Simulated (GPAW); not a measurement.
# Which band structure is which?

ZrS₂ and ZrSe₂ in single layers of one structure, both computed with LDA in GPAW. They differ in one element alone, S and Se, which stand in one column of the periodic table. Each panel has its zero at its own valence-band top.

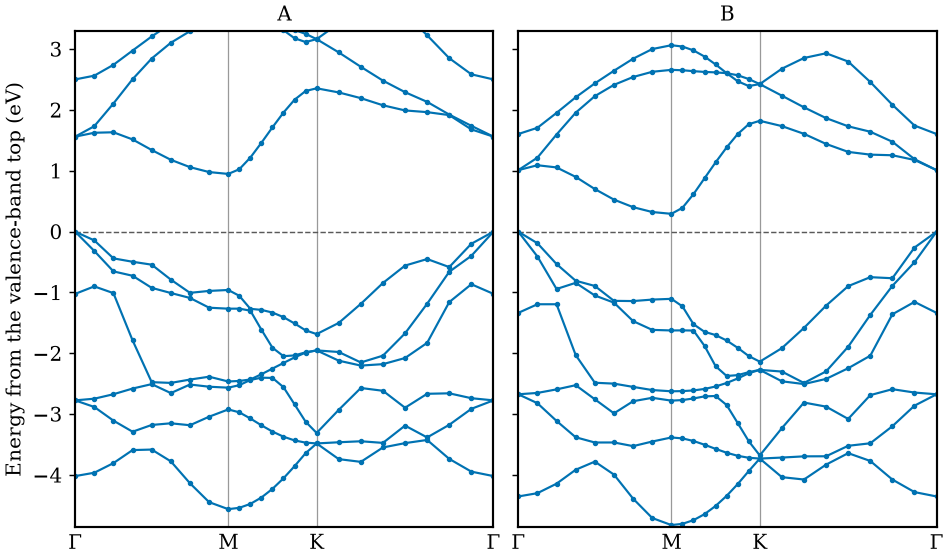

**Which panel shows which compound? The gap falls down the column in these runs.**

A is ZrS₂ and B is ZrSe₂.

| compound | a (Å) | gap on the path (eV) | kind | valence top | conduction bottom |
| --- | --- | --- | --- | --- | --- |
| ZrS₂ | 3.60 | 0.95 | indirect | Γ | M |
| ZrSe₂ | 3.71 | 0.29 | indirect | Γ | M |

Both gaps are indirect on this path. Spin–orbit coupling is left out, which matters most for the heaviest of them.

Measured cost of this study's runs, whether or not they are used above (GPAW, LDA, 3 atoms, cutoff 450 eV), all on 4 MPI ranks of Arm Neoverse V1, shared host:

| run | formula | k-mesh | wall time |
| --- | --- | --- | --- |
| SCF | ZrS2 | 12×12×1 | 9 s |
| bands | ZrS2 | – | 12 s |
| SCF | ZrSe2 | 9×9×1 | 7 s |
| bands | ZrSe2 | – | 10 s |

Each time is that of one step. Some steps read the files of earlier runs, which need not all be listed here.
